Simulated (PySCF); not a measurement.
Consider C₆H₉FOSi.

Input

```
{"job": {"kind": "nmr", "xc": "PBE0", "basis": "pcSseg-1"}, "charge": 0, "multiplicity": 1}
C     -2.100578     1.273047    -0.053373
Si    -1.105509    -0.198153     0.554918
C     -1.570610    -1.782652    -0.332817
C      0.716998     0.113461     0.257648
O      1.321488     1.196575     0.836277
C      2.611656     1.222093     0.475643
C      2.912021     0.172707    -0.343269
C      1.683465    -0.530245    -0.472678
F      1.507021    -1.629923    -1.187987
H     -3.170617     1.143888     0.173916
H     -1.989757     1.396437    -1.141801
H     -1.758014     2.199694     0.432284
H     -1.315297    -0.346316     2.030675
H     -2.642965    -1.994979    -0.201575
H     -1.363629    -1.703532    -1.410778
H     -1.000305    -2.638400     0.058153
H      3.209184     2.040570     0.870451
H      3.869045    -0.073297    -0.795788
```

Launched as:

```sh
OMP_NUM_THREADS=1 python probes_run.py task.json out
```

Geometry: PBE0-D3(BJ)/def2-SVP.

The calculation used PySCF, PBE0/pcSseg-1, SCF density, gas phase, non-relativistic.

### What can the converged electron density and electron localisation function tell about the bonding?

C–F (1.32 Å): the density is about 2.4 e/Å³ at the midpoint; the ELF peaks at about 0.85 between the atoms (a shared but strongly polarised pair).
C–O (1.34 Å): ρ at the midpoint is about 2.4 e/Å³; the ELF peaks at about 0.90 between the atoms; a shared but strongly polarised pair.
C–C (1.36 Å): the density is about 2.2 e/Å³ at the midpoint; the ELF peaks at about 0.95 between the atoms; localised, covalent bonding.
C–Si (1.87 Å): ρ at the midpoint is about 0.94 e/Å³; the ELF peaks at about 1 between the atoms; a shared electron pair.

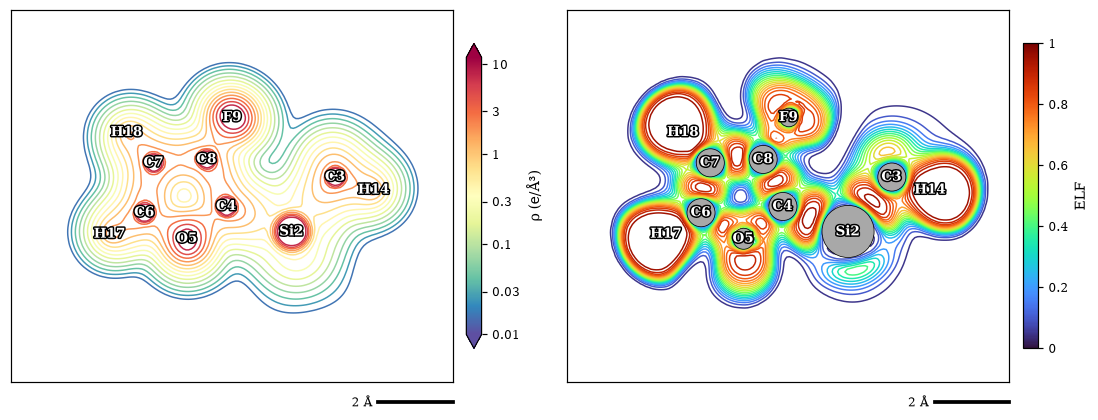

Computed electron density and electron localisation function on the plane of atoms Si2, C3 and H14, in this order. Grey discs cover the atomic cores in the ELF map. 

The PBE0/pcSseg-1 NMR shielding run behind this (18 atoms in its input) took 85 s of wall time on one thread of Arm Neoverse N1, with a peak memory of 0.96 GiB. The host was shared with other jobs, which can slow a run.
